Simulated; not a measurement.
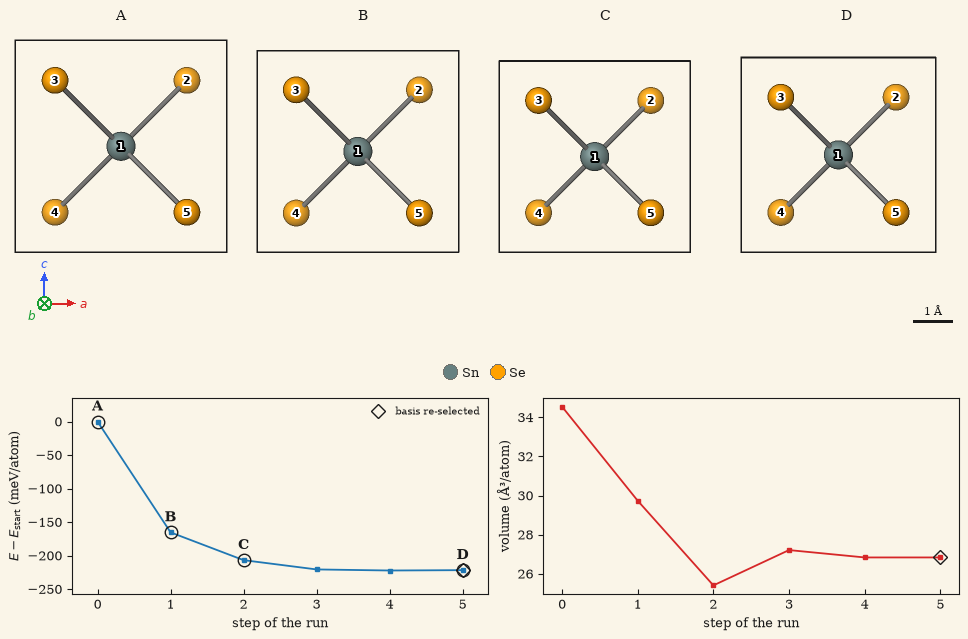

Frames of a relaxation of a crystal of SnSe4 (a generated structure, set up in P-43m) (coarse preliminary run), marked on the history of the run. Style: ball-and-stick. Shown: the cell of the calculation, along the b axis.

All numbers below come from an electronic-structure code, DFT PBE, scalar-relativistic, plane waves, PAW.

Input
```yaml
crystal:
  lattice:
    - [5.56911932, 0.0, 0.0]
    - [0.0, 5.56911932, 0.0]
    - [0.0, 0.0, 5.56911932]
  atoms:
    - { symbol: Sn, position: [0.5, 0.5, 0.5] }
    - { symbol: Se, position: [0.81122321, 0.81122321, 0.81122321] }
    - { symbol: Se, position: [0.18877679, 0.18877679, 0.81122321] }
    - { symbol: Se, position: [0.18877679, 0.81122321, 0.18877679] }
    - { symbol: Se, position: [0.81122321, 0.18877679, 0.18877679] }
basis:
  ecutwfc: 420
kpoints:
  mp_grid: { grid: [4, 4, 4] }
hamiltonian:
  xc: pbe
scf:
  occupations: { method: gaussian, width: 0.1 }
  lower_state_search: "off"
output:
  forces: true
  stress: true
  eigenvalues: true
relax:
  adjacent_minimum: "off"
  f_tol: 0.04
  max_steps: 70
  cell: { stress_tol: 0.4 }
```

Run as
```bash
dft run input.yaml --threads 1 --pin off --max-ram 2560MiB --backend cpu --events-out ev --progress --plain --runs-dir out
```

Q: What happens along the run?

A: The largest moves relative to the cell, 0.14 Å, are those of Se2, Se3, Se4 and Se5. Se3 goes along [1 1 −1]. Sn stays in place. The volume changes by −22.3 %, with a = b = c 5.569 → 5.119 Å (−8.1 %). Near-neighbour distances that change, for instance: Sn1–Se2 3.002 → 2.624 Å. The space group stays P-43m (No. 215). Over 4 accepted moves (5 points after the start) the energy falls by 222 meV per atom. Largest force component: 0.12 eV/Å at the start, 0.0018 eV/Å at the end. The pressure goes from −5.96 to 0.05 GPa. At 1 point the geometry stayed and the basis and grid were re-selected for the new cell (energy shift of 0.5 meV per atom at most each time). Energy changes below include the shifts from bases selected anew. From step 0 to 1: Se atoms move most (0.05 Å), volume −13.9 %, energy −165 meV per atom. From step 1 to 2: Se atoms move most (0.11 Å), volume −14.6 %, energy −41.5 meV per atom. From step 2 to 5: Se atoms move most (0.02 Å), volume +5.6 %, energy −14.9 meV per atom.

Timing: the PBE cell relaxation behind this (5 atoms in its input) took 80 s (wall time) on one thread of Intel Xeon at 2.5 GHz (Skylake/Cascade Lake), with a peak memory of 0.43 GiB. The host was shared, so the time is rough. The program was a development build.
